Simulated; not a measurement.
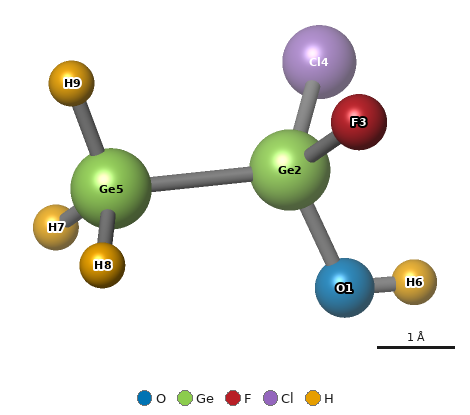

Figure 1. The structure as given in the input (ball-and-stick view, seen at a tilt; atoms are numbered from 1 in the order of the input). Sticks mark near contacts.

## Ge2H4ClOF: single-point calculation

Ge2H4ClOF, multiplicity 3, SMILES [OH][Ge]([F])([Cl])[GeH3], set up with UKS B3LYP5/def2-TZVPP.

The geometry comes from this level: PBE0-D4/def2-TZVP.

### Input file
```yaml
crystal:
  periodic: [true, true, true]
  atoms:
    - {symbol: O, position_ang: [-1.319047, 1.330636, 0.861607]}
    - {symbol: Ge, position_ang: [-0.301247, -0.097185, 0.761111]}
    - {symbol: F, position_ang: [0.785638, -0.042056, 2.113751]}
    - {symbol: Cl, position_ang: [-1.501339, -1.836736, 1.150439]}
    - {symbol: Ge, position_ang: [0.901651, -0.173081, -1.334842]}
    - {symbol: H, position_ang: [-1.874435, 1.350272, 1.646674]}
    - {symbol: H, position_ang: [-0.132008, -0.271174, -2.459315]}
    - {symbol: H, position_ang: [1.732402, 1.106881, -1.455021]}
    - {symbol: H, position_ang: [1.796883, -1.413756, -1.301602]}
basis:
  gaussian: {orbitals: def2-TZVPP}
magnetization: {spin_polarized: true, initial_magnetization: 2}
hamiltonian: {xc: {name: B3LYP5}}
scf: {lower_state_search: light}
output: {forces: true}
```

Launch command:
```bash
dft run in.yaml --threads 2 --pin off --events-out ev --progress --plain --max-ram 32768MiB --backend cpu
```

### What the program printed
```
Error: YAML parse error: error: line 2 column 3: crystal: missing field `lattice` (a structure is typed as `lattice` and `atoms`, a molecule's as `atoms` in Å alone, or read from a run's directory, `checkpoint`)
 --> <input>:2:3
  |
1 | crystal:
2 |   periodic: [true, true, true]
  |   ^ crystal: missing field `lattice` (a structure is typed as `lattice` and `atoms`, a molecule's as `atoms` in Å alone, or read from a run's directory, `checkpoint`)
3 |   atoms:
4 |     - {symbol: O, position_ang: [-1.319047, 1.330636, 0.861607]}
  |
```

### What the run reported

```csv
quantity,value
outcome,refused by the program
hardware,"2 CPU threads, shared host"
```

The input was spoiled on purpose: periodic. The program refused the input: “YAML parse error: error: line 2 column 3: crystal: missing field `lattice` (a structure is typed as `lattice` and `atoms`, a molecule's as `atoms` in Å alone, or read from a run's directory, `checkpoint`) --> <input>:2:3 | 1 | crystal: 2 | periodic: [true, true, true] | ^ crystal: missing field `lattice` (a structure …”

Time and hardware: the run behind this (9 atoms in its input) lasted 0.05 s of wall time on 2 threads of AMD EPYC 7R13. The machine was shared, and the program was a development build.
